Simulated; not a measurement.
## Molecular dynamics of C4H12OSi (part 1 of 3)

The run: molecular dynamics of C4H12OSi. Method and program: RKS B3LYP/6-31G.

It belongs to a series of runs on one base structure; here: dynamics from the start.

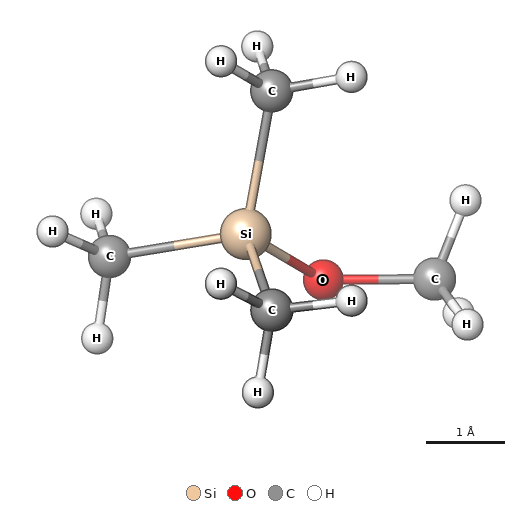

**Figure 1.** The structure as given in the input (ball-and-stick view, seen at a tilt).

### Input file
```yaml
crystal:
  periodic: [false, false, false]
  atoms:
    - { symbol: Si, position_ang: [-0.021057, -0.057276, -0.064023] }
    - { symbol: O, position_ang: [0.061561, -0.281412, 1.666487] }
    - { symbol: C, position_ang: [-1.065114, -0.393033, 2.56209] }
    - { symbol: H, position_ang: [-1.699622, -1.256579, 2.315624] }
    - { symbol: H, position_ang: [-0.667104, -0.529846, 3.570513] }
    - { symbol: H, position_ang: [-1.68709, 0.513568, 2.550521] }
    - { symbol: C, position_ang: [1.798944, 0.032367, -0.598704] }
    - { symbol: H, position_ang: [2.32433, -0.885321, -0.315619] }
    - { symbol: H, position_ang: [1.885315, 0.161086, -1.683835] }
    - { symbol: H, position_ang: [2.29903, 0.873809, -0.108784] }
    - { symbol: C, position_ang: [-0.949514, 1.56433, -0.473213] }
    - { symbol: H, position_ang: [-1.986047, 1.540386, -0.118249] }
    - { symbol: H, position_ang: [-0.450223, 2.42186, -0.009564] }
    - { symbol: H, position_ang: [-0.970463, 1.725952, -1.557702] }
    - { symbol: C, position_ang: [-0.91146, -1.541775, -0.877598] }
    - { symbol: H, position_ang: [-1.948625, -1.63101, -0.53539] }
    - { symbol: H, position_ang: [-0.926704, -1.423542, -1.967814] }
    - { symbol: H, position_ang: [-0.393255, -2.477664, -0.642539] }
basis:
  gaussian: { orbitals: "6-31G" }
hamiltonian:
  xc: b3lyp
md:
  timestep: 0.5
  n_steps: 192
  ensemble: nve
  temperature: 400.0
  initial_velocities: maxwell_boltzmann
  seed: 314144
```

Run on 1 thread of Intel Xeon @ 2.50GHz (Skylake/Cascade Lake), 189 GiB of memory available, shared host.

Run as:
```bash
dft run input.yaml --threads 1 --pin off --max-ram 2048MiB --backend cpu --events-out ev --progress --plain --runs-dir out
```

### What the program printed
```
Engine: dft, x86_64-unknown-linux-gnu
Functional definition: B3LYP
  parameter a0 = 0.2
  parameter ax = 0.72
  parameter ac = 0.81
  exchange = (1 - a0 - ax)*slater_x + ax*b88_x + a0*exact_x
  correlation = (1 - ac)*vwn_rpa_c + ac*lyp_c
1201 factors; integrals over basis functions are off by at most 1.6e-4 eV
mean field evaluation 1: about -14254.0086 eV, gradient 7.8e1 eV
mean field evaluation 2: about -14245.8399 eV, gradient 9.8e1 eV
mean field evaluation 4: about -14267.9171 eV, gradient 2.3e0 eV
mean field evaluation 8: about -14267.9618 eV, gradient 8.7e-2 eV
mean field -14267.96177386 eV, -524.3379240175 hartree, gradient 5.1e-5 eV, S^2 0.000000; 0 other end points of the search recorded, 0 dependent functions left out
the calculation of the forces begins
reference -14267.96201738 eV, -524.3379329666 hartree; 29, 29 occupied and 53, 53 virtual orbitals, 1201 factors
md step     0: t =     0.00 fs  T =   400.0 K  F+E_penalty+E_count = -14267.96177386 eV  E_kin = 0.827264 eV  conserved = -14267.13450987 eV  (25 SCF iters)
these checks for a lower state are left out or cut short: starts, cluster_reference, orbital_swaps, neighbouring_geometries, increment
1201 factors; integrals over basis functions are off by at most 1.6e-4 eV
mean field evaluation 16: about -14267.8935 eV, gradient 1.4e0 eV
mean field -14267.93420644 eV, -524.3369109334 hartree, gradient 1.2e-5 eV, S^2 0.000000; 0 other end points of the search recorded, 0 dependent functions left out
the calculation of the forces begins
reference -14267.93444991 eV, -524.3369198807 hartree; 29, 29 occupied and 53, 53 virtual orbitals, 1201 factors
md step     1: t =     0.50 fs  T =   386.9 K  F+E_penalty+E_count = -14267.93420644 eV  E_kin = 0.800111 eV  conserved = -14267.13409496 eV  (29 SCF iters)
[... from here on the SCF iterations and repeated set-up lines of each step are left out, up to the last step ...]
md step     2: t =     1.00 fs  T =   351.1 K  F+E_penalty+E_count = -14267.85888126 eV  E_kin = 0.726144 eV  conserved = -14267.13273714 eV  (29 SCF iters)
md step     3: t =     1.50 fs  T =   302.9 K  F+E_penalty+E_count = -14267.75736889 eV  E_kin = 0.626515 eV  conserved = -14267.13085370 eV  (29 SCF iters)
md step     4: t =     2.00 fs  T =   256.3 K  F+E_penalty+E_count = -14267.65916767 eV  E_kin = 0.530032 eV  conserved = -14267.12913567 eV  (29 SCF iters)
md step     5: t =     2.50 fs  T =   223.7 K  F+E_penalty+E_count = -14267.59100666 eV  E_kin = 0.462743 eV  conserved = -14267.12826336 eV  (29 SCF iters)
md step     6: t =     3.00 fs  T =   211.8 K  F+E_penalty+E_count = -14267.56649592 eV  E_kin = 0.437957 eV  conserved = -14267.12853892 eV  (24 SCF iters)
md step     7: t =     3.50 fs  T =   218.5 K  F+E_penalty+E_count = -14267.58152110 eV  E_kin = 0.451800 eV  conserved = -14267.12972157 eV  (29 SCF iters)
md step     8: t =     4.00 fs  T =   235.3 K  F+E_penalty+E_count = -14267.61776680 eV  E_kin = 0.486552 eV  conserved = -14267.13121473 eV  (29 SCF iters)
md step     9: t =     4.50 fs  T =   251.1 K  F+E_penalty+E_count = -14267.65170650 eV  E_kin = 0.519279 eV  conserved = -14267.13242732 eV  (29 SCF iters)
md step    10: t =     5.00 fs  T =   256.6 K  F+E_penalty+E_count = -14267.66379484 eV  E_kin = 0.530779 eV  conserved = -14267.13301628 eV  (29 SCF iters)
md step    11: t =     5.50 fs  T =   247.2 K  F+E_penalty+E_count = -14267.64412083 eV  E_kin = 0.511216 eV  conserved = -14267.13290506 eV  (30 SCF iters)
md step    12: t =     6.00 fs  T =   223.3 K  F+E_penalty+E_count = -14267.59396680 eV  E_kin = 0.461783 eV  conserved = -14267.13218351 eV  (29 SCF iters)
md step    13: t =     6.50 fs  T =   190.3 K  F+E_penalty+E_count = -14267.52455966 eV  E_kin = 0.393527 eV  conserved = -14267.13103304 eV  (30 SCF iters)
md step    14: t =     7.00 fs  T =   156.8 K  F+E_penalty+E_count = -14267.45410930 eV  E_kin = 0.324386 eV  conserved = -14267.12972318 eV  (29 SCF iters)
md step    15: t =     7.50 fs  T =   132.8 K  F+E_penalty+E_count = -14267.40330943 eV  E_kin = 0.274684 eV  conserved = -14267.12862553 eV  (23 SCF iters)
md step    16: t =     8.00 fs  T =   126.3 K  F+E_penalty+E_count = -14267.38936168 eV  E_kin = 0.261225 eV  conserved = -14267.12813667 eV  (23 SCF iters)
md step    17: t =     8.50 fs  T =   140.9 K  F+E_penalty+E_count = -14267.41980986 eV  E_kin = 0.291303 eV  conserved = -14267.12850640 eV  (24 SCF iters)
md step    18: t =     9.00 fs  T =   173.6 K  F+E_penalty+E_count = -14267.48877691 eV  E_kin = 0.359094 eV  conserved = -14267.12968291 eV  (28 SCF iters)
md step    19: t =     9.50 fs  T =   215.9 K  F+E_penalty+E_count = -14267.57784600 eV  E_kin = 0.446534 eV  conserved = -14267.13131243 eV  (29 SCF iters)
md step    20: t =    10.00 fs  T =   255.6 K  F+E_penalty+E_count = -14267.66157196 eV  E_kin = 0.528680 eV  conserved = -14267.13289170 eV  (29 SCF iters)
md step    21: t =    10.50 fs  T =   281.1 K  F+E_penalty+E_count = -14267.71537421 eV  E_kin = 0.581429 eV  conserved = -14267.13394571 eV  (29 SCF iters)
md step    22: t =    11.00 fs  T =   284.8 K  F+E_penalty+E_count = -14267.72307134 eV  E_kin = 0.588930 eV  conserved = -14267.13414105 eV  (29 SCF iters)
md step    23: t =    11.50 fs  T =   265.3 K  F+E_penalty+E_count = -14267.68214022 eV  E_kin = 0.548780 eV  conserved = -14267.13335980 eV  (29 SCF iters)
md step    24: t =    12.00 fs  T =   229.0 K  F+E_penalty+E_count = -14267.60541783 eV  E_kin = 0.473640 eV  conserved = -14267.13177733 eV  (29 SCF iters)
md step    25: t =    12.50 fs  T =   187.7 K  F+E_penalty+E_count = -14267.51807789 eV  E_kin = 0.388173 eV  conserved = -14267.12990488 eV  (31 SCF iters)
md step    26: t =    13.00 fs  T =   155.2 K  F+E_penalty+E_count = -14267.44948380 eV  E_kin = 0.321016 eV  conserved = -14267.12846733 eV  (30 SCF iters)
md step    27: t =    13.50 fs  T =   142.1 K  F+E_penalty+E_count = -14267.42201050 eV  E_kin = 0.293939 eV  conserved = -14267.12807118 eV  (23 SCF iters)
md step    28: t =    14.00 fs  T =   151.3 K  F+E_penalty+E_count = -14267.44185604 eV  E_kin = 0.313004 eV  conserved = -14267.12885224 eV  (23 SCF iters)
md step    29: t =    14.50 fs  T =   177.3 K  F+E_penalty+E_count = -14267.49698331 eV  E_kin = 0.366586 eV  conserved = -14267.13039729 eV  (30 SCF iters)
md step    30: t =    15.00 fs  T =   208.5 K  F+E_penalty+E_count = -14267.56329577 eV  E_kin = 0.431276 eV  conserved = -14267.13201971 eV  (30 SCF iters)
md step    31: t =    15.50 fs  T =   233.0 K  F+E_penalty+E_count = -14267.61509951 eV  E_kin = 0.481966 eV  conserved = -14267.13313383 eV  (29 SCF iters)
md step    32: t =    16.00 fs  T =   242.2 K  F+E_penalty+E_count = -14267.63432189 eV  E_kin = 0.500868 eV  conserved = -14267.13345350 eV  (30 SCF iters)
md step    33: t =    16.50 fs  T =   233.2 K  F+E_penalty+E_count = -14267.61532076 eV  E_kin = 0.482348 eV  conserved = -14267.13297231 eV  (29 SCF iters)
md step    34: t =    17.00 fs  T =   209.6 K  F+E_penalty+E_count = -14267.56527247 eV  E_kin = 0.433405 eV  conserved = -14267.13186743 eV  (29 SCF iters)
md step    35: t =    17.50 fs  T =   179.4 K  F+E_penalty+E_count = -14267.50143972 eV  E_kin = 0.370999 eV  conserved = -14267.13044093 eV  (29 SCF iters)
md step    36: t =    18.00 fs  T =   153.4 K  F+E_penalty+E_count = -14267.44625649 eV  E_kin = 0.317157 eV  conserved = -14267.12909974 eV  (29 SCF iters)
md step    37: t =    18.50 fs  T =   141.4 K  F+E_penalty+E_count = -14267.42076838 eV  E_kin = 0.292483 eV  conserved = -14267.12828534 eV  (24 SCF iters)
md step    38: t =    19.00 fs  T =   149.6 K  F+E_penalty+E_count = -14267.43768806 eV  E_kin = 0.309372 eV  conserved = -14267.12831567 eV  (27 SCF iters)
md step    39: t =    19.50 fs  T =   177.6 K  F+E_penalty+E_count = -14267.49651037 eV  E_kin = 0.367292 eV  conserved = -14267.12921834 eV  (23 SCF iters)
md step    40: t =    20.00 fs  T =   218.7 K  F+E_penalty+E_count = -14267.58310195 eV  E_kin = 0.452398 eV  conserved = -14267.13070354 eV  (29 SCF iters)
md step    41: t =    20.50 fs  T =   262.0 K  F+E_penalty+E_count = -14267.67418218 eV  E_kin = 0.541886 eV  conserved = -14267.13229601 eV  (29 SCF iters)
md step    42: t =    21.00 fs  T =   295.5 K  F+E_penalty+E_count = -14267.74473185 eV  E_kin = 0.611209 eV  conserved = -14267.13352295 eV  (29 SCF iters)
md step    43: t =    21.50 fs  T =   310.2 K  F+E_penalty+E_count = -14267.77549434 eV  E_kin = 0.641458 eV  conserved = -14267.13403683 eV  (29 SCF iters)
md step    44: t =    22.00 fs  T =   302.1 K  F+E_penalty+E_count = -14267.75853952 eV  E_kin = 0.624866 eV  conserved = -14267.13367322 eV  (29 SCF iters)
md step    45: t =    22.50 fs  T =   274.3 K  F+E_penalty+E_count = -14267.69983353 eV  E_kin = 0.567336 eV  conserved = -14267.13249745 eV  (29 SCF iters)
md step    46: t =    23.00 fs  T =   235.6 K  F+E_penalty+E_count = -14267.61803583 eV  E_kin = 0.487184 eV  conserved = -14267.13085182 eV  (29 SCF iters)
md step    47: t =    23.50 fs  T =   198.1 K  F+E_penalty+E_count = -14267.53896292 eV  E_kin = 0.409649 eV  conserved = -14267.12931369 eV  (29 SCF iters)
md step    48: t =    24.00 fs  T =   173.1 K  F+E_penalty+E_count = -14267.48657519 eV  E_kin = 0.358090 eV  conserved = -14267.12848545 eV  (29 SCF iters)
md step    49: t =    24.50 fs  T =   166.9 K  F+E_penalty+E_count = -14267.47377653 eV  E_kin = 0.345092 eV  conserved = -14267.12868434 eV  (23 SCF iters)
md step    50: t =    25.00 fs  T =   177.9 K  F+E_penalty+E_count = -14267.49759718 eV  E_kin = 0.367835 eV  conserved = -14267.12976241 eV  (30 SCF iters)
md step    51: t =    25.50 fs  T =   198.3 K  F+E_penalty+E_count = -14267.54137702 eV  E_kin = 0.410166 eV  conserved = -14267.13121117 eV  (29 SCF iters)
md step    52: t =    26.00 fs  T =   217.6 K  F+E_penalty+E_count = -14267.58245695 eV  E_kin = 0.450004 eV  conserved = -14267.13245344 eV  (29 SCF iters)
md step    53: t =    26.50 fs  T =   226.3 K  F+E_penalty+E_count = -14267.60111295 eV  E_kin = 0.468023 eV  conserved = -14267.13308986 eV  (29 SCF iters)
md step    54: t =    27.00 fs  T =   219.5 K  F+E_penalty+E_count = -14267.58697286 eV  E_kin = 0.453998 eV  conserved = -14267.13297473 eV  (29 SCF iters)
md step    55: t =    27.50 fs  T =   197.9 K  F+E_penalty+E_count = -14267.54154512 eV  E_kin = 0.409371 eV  conserved = -14267.13217452 eV  (29 SCF iters)
md step    56: t =    28.00 fs  T =   167.5 K  F+E_penalty+E_count = -14267.47728132 eV  E_kin = 0.346364 eV  conserved = -14267.13091746 eV  (29 SCF iters)
md step    57: t =    28.50 fs  T =   137.5 K  F+E_penalty+E_count = -14267.41391292 eV  E_kin = 0.284347 eV  conserved = -14267.12956588 eV  (27 SCF iters)
md step    58: t =    29.00 fs  T =   118.0 K  F+E_penalty+E_count = -14267.37262092 eV  E_kin = 0.244063 eV  conserved = -14267.12855826 eV  (30 SCF iters)
md step    59: t =    29.50 fs  T =   116.5 K  F+E_penalty+E_count = -14267.36912621 eV  E_kin = 0.240861 eV  conserved = -14267.12826545 eV  (24 SCF iters)
md step    60: t =    30.00 fs  T =   135.0 K  F+E_penalty+E_count = -14267.40796189 eV  E_kin = 0.279145 eV  conserved = -14267.12881670 eV  (24 SCF iters)
md step    61: t =    30.50 fs  T =   169.5 K  F+E_penalty+E_count = -14267.48050554 eV  E_kin = 0.350476 eV  conserved = -14267.13003000 eV  (29 SCF iters)
md step    62: t =    31.00 fs  T =   210.9 K  F+E_penalty+E_count = -14267.56777643 eV  E_kin = 0.436268 eV  conserved = -14267.13150842 eV  (29 SCF iters)
md step    63: t =    31.50 fs  T =   248.4 K  F+E_penalty+E_count = -14267.64659387 eV  E_kin = 0.513779 eV  conserved = -14267.13281497 eV  (29 SCF iters)
md step    64: t =    32.00 fs  T =   272.2 K  F+E_penalty+E_count = -14267.69649223 eV  E_kin = 0.562892 eV  conserved = -14267.13360015 eV  (29 SCF iters)
md step    65: t =    32.50 fs  T =   276.4 K  F+E_penalty+E_count = -14267.70534869 eV  E_kin = 0.571696 eV  conserved = -14267.13365239 eV  (30 SCF iters)
md step    66: t =    33.00 fs  T =   261.0 K  F+E_penalty+E_count = -14267.67275127 eV  E_kin = 0.539819 eV  conserved = -14267.13293246 eV  (29 SCF iters)
md step    67: t =    33.50 fs  T =   231.5 K  F+E_penalty+E_count = -14267.61049689 eV  E_kin = 0.478876 eV  conserved = -14267.13162044 eV  (29 SCF iters)
md step    68: t =    34.00 fs  T =   198.0 K  F+E_penalty+E_count = -14267.53953686 eV  E_kin = 0.409400 eV  conserved = -14267.13013650 eV  (29 SCF iters)
md step    69: t =    34.50 fs  T =   171.3 K  F+E_penalty+E_count = -14267.48328137 eV  E_kin = 0.354249 eV  conserved = -14267.12903223 eV  (30 SCF iters)
md step    70: t =    35.00 fs  T =   159.7 K  F+E_penalty+E_count = -14267.45905603 eV  E_kin = 0.330306 eV  conserved = -14267.12874958 eV  (23 SCF iters)
md step    71: t =    35.50 fs  T =   165.3 K  F+E_penalty+E_count = -14267.47135168 eV  E_kin = 0.341962 eV  conserved = -14267.12938990 eV  (29 SCF iters)
md step    72: t =    36.00 fs  T =   183.5 K  F+E_penalty+E_count = -14267.51026514 eV  E_kin = 0.379597 eV  conserved = -14267.13066860 eV  (29 SCF iters)
md step    73: t =    36.50 fs  T =   204.9 K  F+E_penalty+E_count = -14267.55583757 eV  E_kin = 0.423766 eV  conserved = -14267.13207161 eV  (29 SCF iters)
md step    74: t =    37.00 fs  T =   219.0 K  F+E_penalty+E_count = -14267.58600148 eV  E_kin = 0.452916 eV  conserved = -14267.13308586 eV  (29 SCF iters)
md step    75: t =    37.50 fs  T =   218.2 K  F+E_penalty+E_count = -14267.58465368 eV  E_kin = 0.451284 eV  conserved = -14267.13336995 eV  (30 SCF iters)
md step    76: t =    38.00 fs  T =   200.3 K  F+E_penalty+E_count = -14267.54712921 eV  E_kin = 0.414302 eV  conserved = -14267.13282767 eV  (29 SCF iters)
md step    77: t =    38.50 fs  T =   169.3 K  F+E_penalty+E_count = -14267.48179342 eV  E_kin = 0.350177 eV  conserved = -14267.13161596 eV  (28 SCF iters)
md step    78: t =    39.00 fs  T =   134.1 K  F+E_penalty+E_count = -14267.40755538 eV  E_kin = 0.277441 eV  conserved = -14267.13011415 eV  (29 SCF iters)
md step    79: t =    39.50 fs  T =   105.9 K  F+E_penalty+E_count = -14267.34783978 eV  E_kin = 0.219005 eV  conserved = -14267.12883479 eV  (30 SCF iters)
md step    80: t =    40.00 fs  T =    94.0 K  F+E_penalty+E_count = -14267.32255659 eV  E_kin = 0.194313 eV  conserved = -14267.12824395 eV  (23 SCF iters)
md step    81: t =    40.50 fs  T =   102.7 K  F+E_penalty+E_count = -14267.34088660 eV  E_kin = 0.212333 eV  conserved = -14267.12855370 eV  (22 SCF iters)
md step    82: t =    41.00 fs  T =   129.8 K  F+E_penalty+E_count = -14267.39799634 eV  E_kin = 0.268370 eV  conserved = -14267.12962652 eV  (23 SCF iters)
md step    83: t =    41.50 fs  T =   167.3 K  F+E_penalty+E_count = -14267.47710125 eV  E_kin = 0.346035 eV  conserved = -14267.13106578 eV  (29 SCF iters)
md step    84: t =    42.00 fs  T =   204.6 K  F+E_penalty+E_count = -14267.55557098 eV  E_kin = 0.423161 eV  conserved = -14267.13240963 eV  (29 SCF iters)
md step    85: t =    42.50 fs  T =   231.6 K  F+E_penalty+E_count = -14267.61218694 eV  E_kin = 0.478898 eV  conserved = -14267.13328855 eV  (29 SCF iters)
md step    86: t =    43.00 fs  T =   241.6 K  F+E_penalty+E_count = -14267.63308966 eV  E_kin = 0.499603 eV  conserved = -14267.13348683 eV  (29 SCF iters)
```

The B3LYP/6-31G dynamics run behind this (18 atoms in its input) took 47 min (wall time) on one thread of Intel Xeon at 2.5 GHz (Skylake/Cascade Lake). The machine was shared with other jobs. The program was a development build.
